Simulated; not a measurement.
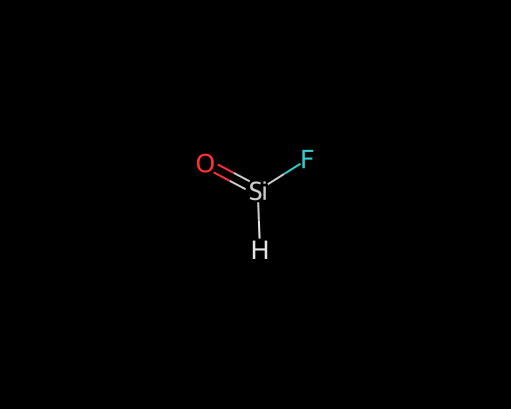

Computed geometry: PBE0-D4/def2-TZVP optimisation. No frequency run is at hand to confirm it as a minimum. Properties computed with RKS PBE0-D4/def2-TZVPP.

Predict the main results.

The species is FHOSi (`O=[SiH]F`).
- HOMO energy (Kohn–Sham orbital): −8.97 eV
- LUMO energy (Kohn–Sham orbital): −1.62 eV
- HOMO–LUMO gap: 7.35 eV

Timing: the PBE0-D4/def2-TZVPP run behind this (4 atoms in its input) took 0.7 s of wall time on 2 threads of Arm Neoverse V2. The host was shared, and the program was a development build.
